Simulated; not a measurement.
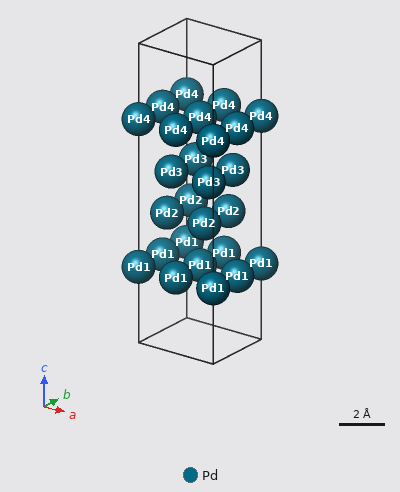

**Figure 1.** The structure as given in the input (spheres-only view of the 2 × 2 repeat of the cell, with the vacuum cut short, seen slightly off an axis; atoms are numbered from 1 in the order of the input).

**Single-point calculation, with input and output: Pd**

System: Pd (slab, 4 atoms in the cell).
Method: DFT, PBE, all-electron PAW with datasets made for the crystal, scalar-relativistic, no spin polarisation.

It belongs to a series of runs on one base structure; here: crystal datasets. Figures and captions count atoms from 1; the log counts them from 0 in places.

**Log**
```
hamiltonian.pseudopotentials.datasets: crystal makes datasets for this crystal and solves the spheres of its atoms anew in each pass: cutoff 260.0 eV, the density's 1040.0 eV; recipe 1d191097ba06.33, for an error of 0.50 meV an atom under PBE, 2.0 meV for the cell; an energy difference from a run of another recipe may be off by several times the error for the cell, under r2SCAN by more, where some 0.1 meV an atom stays at smaller errors; Pd in spheres of 1.376 Å, 10 of its electrons in bands, 8 on its site; only band paths and densities of states list, in semicore columns, the levels of the semicore shells that are solved separately: 4s of Pd, 4p of Pd
band count auto-derived: 25 (N_el = 40.0; filled up to band 20; 24 by the electrons, moments and atoms)
Engine: dft, aarch64-unknown-linux-gnu
Pseudopotentials: kind: all_electron
Pseudopotential: Pd, paw, valence charge 18, recommended cutoff 260 eV (normal), crystal/all_electron/pbe/scalar/gaussian/Pd, Koelling and Harmon's equation, gaussian nucleus
Functional definition: PBE
  parameter kappa = 0.804
  parameter beta = 0.06672455060314922
  exchange = pbe_x(kappa = kappa, mu = beta*pi^2/3)
  correlation = pbe_c(beta = beta)
Crystal: 4 atoms, lattice volume = 153.890 Å³
Basis set: ecut = 260 eV, 1501 PW (Γ), exchange–correlation on 30×30×250 points (8 copies of the dense FFT grid, shifted against one another)
Bands: 25, of which v1, the nominal top of the filled ones, is band 20 counted from 1 (19 counted from 0)
Symmetry: 6 space group operations
k-points: 33 of 289 (time reversal used)
Non-local potential: Pd, projectors of the file, l = 0: 1, l = 1: 1, l = 2: 2
PAW form: soft (Blöchl's): semilocal exchange-correlation on the pseudo side does not see the compensation charge
PAW one-centre angular grid: Pd, 590 points (default); XC on its mesh's 1877 points in the sphere
Initial density: superposition of atomic densities (neutral atoms: chi_scale 0, normalization atom)
Initial wavefunctions: pseudopotential atomic-orbital guess
Functional: x = pbe(κ = 0.804, μ = 0.2195149727645171), c = pbe(β = 0.06672455060314922)
iter 1 solved again at ethr=9.93e-3 eV; its pass at ethr=1.00e-1 eV (dr2=3.97e0 eV) is discarded
SCF iter   1: F=—  HF=-549226.731146 eV  |F-HF|=—  |Δ(HF+E_count)|=         —  Δρ=4.91e-2  dr2=4.10e0  ethr=9.93e-3  p=-0.000 e·Å  D=-1.77e-13 V/Å  ΔV_dip=0.00 eV  dr2_dipole=9.35e-9  V_vac-E_F(+/−)=6.05/6.05 eV  ⟨swp⟩=2.4  Hψ=4161  notcnv=0
efield: sawtooth ramp at fractional position 0.9500 (placed from the atoms, in the widest stretch of the axis that holds none; the zero of the levels goes with the place), width 0.1000; the density the first Hamiltonian is built on has a dipole p = -0.000 e·Å; the dipole correction subtracts the counter field D = -1.77e-13 V/Å, which shifts the + side's vacuum level by +0.00 eV against the − side's; the planar-averaged density in the ramp window peaks in size at 5.1e-6 e/Å³
preconditioner: auto → LDOS  [metal: Δε(μ)=0.009 eV  Ē_g=5.458 eV  σ=0.080 eV  W_gap=0.03  n_scr=14 (ndim 8)  ℏωp=18.9 eV  f_vac=0.530  D(μ)=9.34/eV (n_scr^D=114)  β→1.0]
SCF iter   2: F=—  HF=-549226.717538 eV  |F-HF|=—  |Δ(HF+E_count)|=   1.36e-2  Δρ=4.13e-2  dr2=8.32e0  ethr=9.93e-3  p=0.000 e·Å  D=1.27e-4 V/Å  ΔV_dip=-0.00 eV  dr2_dipole=1.63e-11  V_vac-E_F(+/−)=4.69/4.69 eV  ⟨swp⟩=4.8  Hψ=2584  notcnv=0  defer=12
SCF iter   3: F=—  HF=-549225.718546 eV  |F-HF|=—  |Δ(HF+E_count)|=   9.99e-1  Δρ=1.40e-2  dr2=8.21e-1  ethr=9.93e-3  p=0.000 e·Å  D=4.36e-5 V/Å  ΔV_dip=-0.00 eV  dr2_dipole=8.09e-9  V_vac-E_F(+/−)=5.35/5.35 eV  ⟨swp⟩=4.2  Hψ=2114  notcnv=0  defer=7
SCF iter   4: F=—  HF=-549225.694636 eV  |F-HF|=—  |Δ(HF+E_count)|=   2.39e-2  Δρ=8.40e-3  dr2=5.68e-1  ethr=2.05e-3  p=0.000 e·Å  D=2.35e-5 V/Å  ΔV_dip=-0.00 eV  dr2_dipole=2.52e-9  V_vac-E_F(+/−)=5.17/5.17 eV  ⟨swp⟩=2.8  Hψ=1953  notcnv=0  defer=6
iter 5 solved again at ethr=9.11e-5 eV; its pass at ethr=1.42e-3 eV (dr2=3.65e-2 eV) is discarded
SCF iter   5: F=—  HF=-549225.684166 eV  |F-HF|=—  |Δ(HF+E_count)|=   1.05e-2  Δρ=3.25e-3  dr2=3.61e-2  ethr=9.11e-5  p=-0.000 e·Å  D=-7.59e-6 V/Å  ΔV_dip=0.00 eV  dr2_dipole=1.44e-8  V_vac-E_F(+/−)=5.21/5.21 eV  ⟨swp⟩=2.1  Hψ=3197  notcnv=0  defer=2
SCF iter   6: F=—  HF=-549225.676200 eV  |F-HF|=—  |Δ(HF+E_count)|=   7.97e-3  Δρ=2.01e-3  dr2=1.57e-2  ethr=9.03e-5  p=-0.000 e·Å  D=-8.44e-6 V/Å  ΔV_dip=0.00 eV  dr2_dipole=2.22e-8  V_vac-E_F(+/−)=5.21/5.21 eV  ⟨swp⟩=3.1  Hψ=1680  notcnv=0  defer=2
SCF iter   7: F=—  HF=-549225.679578 eV  |F-HF|=—  |Δ(HF+E_count)|=   3.38e-3  Δρ=1.75e-3  dr2=1.55e-2  ethr=3.91e-5  p=-0.000 e·Å  D=-1.04e-6 V/Å  ΔV_dip=0.00 eV  dr2_dipole=7.04e-9  V_vac-E_F(+/−)=5.22/5.22 eV  ⟨swp⟩=2.1  Hψ=1540  notcnv=0  defer=2
SCF iter   8: F=—  HF=-549225.679304 eV  |F-HF|=—  |Δ(HF+E_count)|=   2.74e-4  Δρ=1.01e-3  dr2=5.90e-3  ethr=3.86e-5  p=-0.000 e·Å  D=-3.34e-7 V/Å  ΔV_dip=0.00 eV  dr2_dipole=1.36e-10  V_vac-E_F(+/−)=5.23/5.23 eV  ⟨swp⟩=2.1  Hψ=1807  notcnv=0  defer=1
SCF iter   9: F=—  HF=-549225.679156 eV  |F-HF|=—  |Δ(HF+E_count)|=   1.48e-4  Δρ=2.72e-4  dr2=3.69e-4  ethr=1.47e-5  p=0.000 e·Å  D=6.21e-7 V/Å  ΔV_dip=-0.00 eV  dr2_dipole=7.15e-10  V_vac-E_F(+/−)=5.23/5.23 eV  ⟨swp⟩=2.0  Hψ=1535  notcnv=0
SCF iter  10: F=—  HF=-549225.679146 eV  |F-HF|=—  |Δ(HF+E_count)|=   9.15e-6  Δρ=4.90e-5  dr2=7.25e-6  ethr=9.22e-7  p=-0.000 e·Å  D=-2.08e-7 V/Å  ΔV_dip=0.00 eV  dr2_dipole=5.17e-10  V_vac-E_F(+/−)=5.23/5.23 eV  ⟨swp⟩=2.0  Hψ=1532  notcnv=0  defer=1
SCF iter  11: F=—  HF=-549225.679146 eV  |F-HF|=—  |Δ(HF+E_count)|=   6.39e-8  Δρ=1.82e-5  dr2=1.74e-6  ethr=1.81e-8  p=0.000 e·Å  D=3.59e-7 V/Å  ΔV_dip=-0.00 eV  dr2_dipole=1.21e-11  V_vac-E_F(+/−)=5.23/5.23 eV  ⟨swp⟩=2.1  Hψ=1535  notcnv=0
SCF iter  12: F=-549225.679146 eV  HF=-549225.679146 eV  |F-HF|=8.96e-9  |Δ(HF+E_count)|=   3.83e-8  Δρ=2.83e-6  dr2=2.40e-8  ethr=4.36e-9  p=-0.000 e·Å  D=-1.94e-7 V/Å  ΔV_dip=0.00 eV  dr2_dipole=5.16e-10  V_vac-E_F(+/−)=5.23/5.23 eV  ⟨swp⟩=2.0  Hψ=1532  notcnv=0
SCF 1 converged in 12 iterations: F = -549225.679160 eV  dr2 = 2.40e-8
  Residual-converged pass: ⟨swp⟩=3.8  Hψ=2301  notcnv=0  max |occ|·‖R‖ = 6.5e-6 eV (tolerance 6.7e-6 eV)  dr2=2.15e-8  dr2_onsite=4.96e-9  max |Δocc| = 3.4e-9
  greatest PAW one-centre occupation: 0.864 electrons in one spin orbital (limit 2), on the Pd atom at site 3 (counted from 0), in its partial waves of l = 2
```

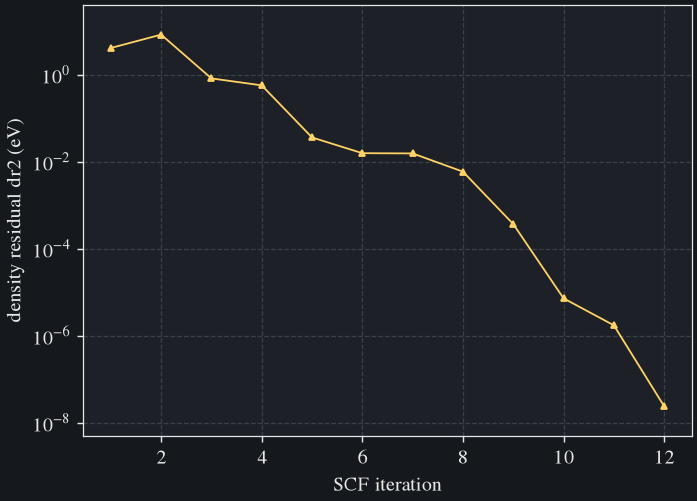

**Figure 2.** Convergence of the self-consistent field: density residual dr2 against the SCF iteration. The residual comes down, with one marked jump up, by a factor of about 2, at step 2.

```
SCF converged after 12 iterations
Free energy (F): -549225.679160 eV
Harris-Foulkes:  -549225.679160 eV  (|F-HF|=8.96e-9)
Internal energy: -549225.486084 eV  (E = F + TS)
E sigma→0 (E₀):  -549225.582622 eV
Entropy (-TS):   -0.193076 eV (-48.269 meV/atom)
Past the cutoff: the bands carry plane waves up to 1.75 times it, of which those up to 1.5 times it add -0.000385 eV an atom, each by itself; the spheres take 0.000403 eV an atom off the energy for waves past 1.75 times it
By the cutoff:   a pressure is off by up to 0.006 GPa (1.2 times the spheres' own share and the shells' term, over an atom's volume, and 0.004 GPa: a bound that held against runs at twice the plane waves)
Past the cutoffs: a stress includes 0.0016 GPa for waves and charges beyond them, in addition to the slope of what the spheres take
In the spheres:  the bands' charges fall short by 7.6e-7 e at most (sound up to 1e-3), those of shells solved beside the bands by 4.1e-7 e (sound up to 5e-4)
Fermi energy:    5.009661 eV
Dipole field:    D = -0.000034 V/Å  (p = -0.000029 e·Å, saw-weighted, corrected)
Work function:   Φ+ = 5.2259 eV   Φ− = 5.2251 eV
Levels:          The Fermi level and band energies are counted from a zero that moves with the ramp; work functions are not
--- Per-component energies (eV) ---
  E_band       = 110.423358
  E_kinetic    = 531.326180
  E_local      = -104187.527362  (includes V_loc(G=0)·N_el)
  E_nonlocal   = 931.770946
  E_hartree    = 51866.496664
  E_xc         = -237.350414
  E_vxc        = -274.475283  (∫ρ·V_xc dr)
  E_paw        = -556409.435971  (= ΣΔE_a)
  E_vpaw       = -19781.473442  (= ΣTr[D̂ρ^β])
  E_efield     = 0.000000  (sawtooth field / dipole correction)
  E_vefield    = 0.000000  (∫n·V_field dr)
  E_ewald      = 39121.403200
  E_smearing   = -0.193076  (= −TS)
  E_closure    = 19157.830671  (closes the sum)
  Σ components = -549225.679160   (vs F -549225.679160, Δ=0.00e0)
  The terms above E_closure are by the made datasets' own strengths, without shells solved beside the bands.
--- Forces (eV/Å), atoms counted from 1 ---
  atom   1  Pd     0.00000000     0.00000000     0.00280817
  atom   2  Pd     0.00000000     0.00000000    -0.00033317
  atom   3  Pd    -0.00000000    -0.00000000     0.00038506
  atom   4  Pd     0.00000000    -0.00000000    -0.00279805
  max |Σ_I F_I| component: 6.20e-5 eV/Å
--- Stress (GPa, compression-positive) ---
       -2.108700       0.000000      -0.000000
        0.000000      -2.108700      -0.000000
       -0.000000      -0.000000      -0.018648
  P = ⅓ Tr σ = -1.4120 GPa (-14.120 kbar)
  It holds what live shells' own plane waves past their cutoff add
--- Band table (eV; the first three rows and the last of 33) ---
  k-point 0: bands = ["-1.3982", "-0.3381", "0.1866", "0.3412", "2.3409", "2.3946", "2.3946", "2.4742", "2.4742", "2.4772", "2.7442", "2.7442", "2.8193", "2.8193", "3.4449", "3.8596", "3.8596", "4.1001", "4.1001", "4.5962", "4.5962", "4.9274", "4.9274", "5.5006", "6.5004"]
  k-point 1: bands = ["-1.2920", "-0.2356", "0.2702", "0.4370", "2.2791", "2.3244", "2.3475", "2.4618", "2.5251", "2.6115", "2.6969", "2.7843", "2.8065", "2.8833", "3.2745", "3.8132", "3.8220", "4.1101", "4.2040", "4.3862", "4.5947", "4.7364", "4.9318", "5.8183", "6.8869"]
  k-point 2: bands = ["-0.9863", "0.0503", "0.4990", "0.7008", "2.0460", "2.2013", "2.2410", "2.5897", "2.6329", "2.6559", "2.6611", "2.7787", "2.9848", "2.9854", "3.0685", "3.7123", "3.7288", "3.9718", "4.1142", "4.1426", "4.5902", "4.8585", "4.9432", "6.4157", "7.6836"]
  k-point 32: bands = ["1.0021", "1.1682", "1.2562", "1.5301", "1.5458", "1.8654", "1.9093", "2.3758", "2.4608", "2.7594", "2.8516", "2.9926", "3.0345", "3.5795", "3.8662", "3.9217", "4.4931", "4.7282", "4.7794", "4.8547", "10.6018", "10.8174", "11.4172", "11.9235", "12.2445"]
  guard bands above this table: 0 of the run's 25 bands, where the rule asks 3: the bands that hold charge and the lowest empty level above them stay in the table. A level can be missing at the table's top as with no guard band: raise scf.n_extra_bands
```

This output came from the following input.

**Input file**
```yaml
crystal:
  lattice:
    - [2.7896894626, 0.0, 0.0]
    - [-1.3948447313, 2.4159419433, 0.0]
    - [0.0, 0.0, 22.8333]
  atoms:
    - { symbol: Pd, position: [0.0, 0.0, 0.3506261975] }
    - { symbol: Pd, position: [0.3333333333, 0.6666666667, 0.4505346449] }
    - { symbol: Pd, position: [0.6666666667, 0.3333333333, 0.5494653539] }
    - { symbol: Pd, position: [0.0, 0.0, 0.6493738031] }
kpoints:
  mp_grid: { grid: [17, 17, 1] }
scf:
  occupations: { method: fermi_dirac, width: 0.08 }
hamiltonian:
  xc: pbe
  pseudopotentials: { kind: all_electron, datasets: crystal }
output:
  forces: true
  stress: true
  eigenvalues: true
efield:
  axis: 3
  amplitude: 0
  dipole_correction: true
```

Command:
```bash
dft run input.yaml --threads 1 --pin off --max-ram 3584MiB --backend cpu --events-out ev --progress --plain --runs-dir out
```

**Summary**

- outcome: converged
- electrons in bands (core shells apart): 40
- free energy: −549225.6792 eV
- Fermi energy: 5.010 eV
- largest force (length of the vector): 0.003 eV/Å
- hardware: 1 thread of Arm Neoverse V2, 24 GiB of memory available, shared host
- wall time: 35 s
- peak memory: 0.9 GiB
